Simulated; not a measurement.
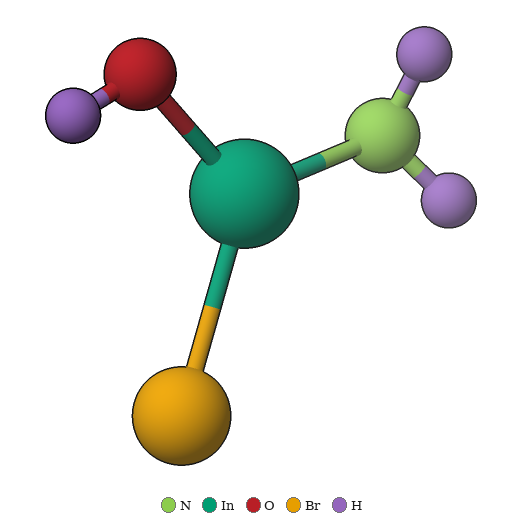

The structure as it stands in the input.

The calculation was set up as follows.

```yaml
crystal:
  periodic: [false, false, false]
  atoms:
    - {symbol: N, position_ang: [0.168617, -0.540338, -1.544036]}
    - {symbol: In, position_ang: [-0.030661, -0.073379, 0.393288]}
    - {symbol: O, position_ang: [-0.861581, 1.618211, 0.971372]}
    - {symbol: Br, position_ang: [0.532123, -1.682802, 2.173366]}
    - {symbol: H, position_ang: [0.879919, -1.228093, -1.748415]}
    - {symbol: H, position_ang: [0.272681, 0.245210, -2.171479]}
    - {symbol: H, position_ang: [-0.961097, 1.661181, 1.925894]}
basis:
  gaussian: {orbitals: def2-SVP}
hamiltonian: {xc: {name: BLYP}}
md: {timestep: 0.5 fs, n_steps: 30, ensemble: nvt_nose_hoover, temperature: 500, initial_velocities: maxwell_boltzmann, seed: 389}
```

It was started with:

```sh
dft run in.yaml --threads 2 --pin off --events-out ev --progress --plain --max-ram 32768MiB --backend cpu
```

What the program printed (its end):

```
mean field -78794.98870216 eV, -2895.6624256427 hartree, gradient 1.1e-5 eV, S^2 0.000000; 1 other end points of the search recorded, 0 dependent functions left out
the calculation of the forces begins
reference -78794.98905548 eV, -2895.6624386271 hartree; 37, 37 occupied and 64, 64 virtual orbitals, 1150 factors
md step    30: t =    15.00 fs  T =   435.4 K  F+E_penalty+E_count = -78794.98870216 eV  E_kin = 0.281397 eV  conserved = -78794.70888499 eV  (29 SCF iters)
Total energy: -78794.98905548 eV, -2895.6624386271 hartree
Atom 0 at     0.195955    -0.607331    -1.639528 Å, force     0.161288     0.819944     0.038725 eV/Å
Atom 1 at    -0.040125    -0.062852     0.401703 Å, force     0.490326    -0.609227    -1.554806 eV/Å
Atom 2 at    -0.845297     1.645270     0.990113 Å, force    -0.581264     0.720994     0.635214 eV/Å
Atom 3 at     0.537333    -1.689559     2.174685 Å, force     0.150318    -0.529735     0.541564 eV/Å
Atom 4 at     0.993012    -1.289699    -1.730595 Å, force    -0.490348     0.900286    -0.171044 eV/Å
Atom 5 at     0.325223     0.280268    -2.233365 Å, force     0.200489    -1.517254     0.789988 eV/Å
Atom 6 at    -1.100021     1.525629     1.936389 Å, force     0.069191     0.214992    -0.279642 eV/Å
Dipole moment:     0.146212     0.098368    -0.190353 e Å
```

The calculation finished and met its thresholds.

Cost: the run behind this (7 atoms in its input) took 41 s on 2 threads of AMD EPYC 7R13. The host was shared, so the time is rough. The program was a development build.
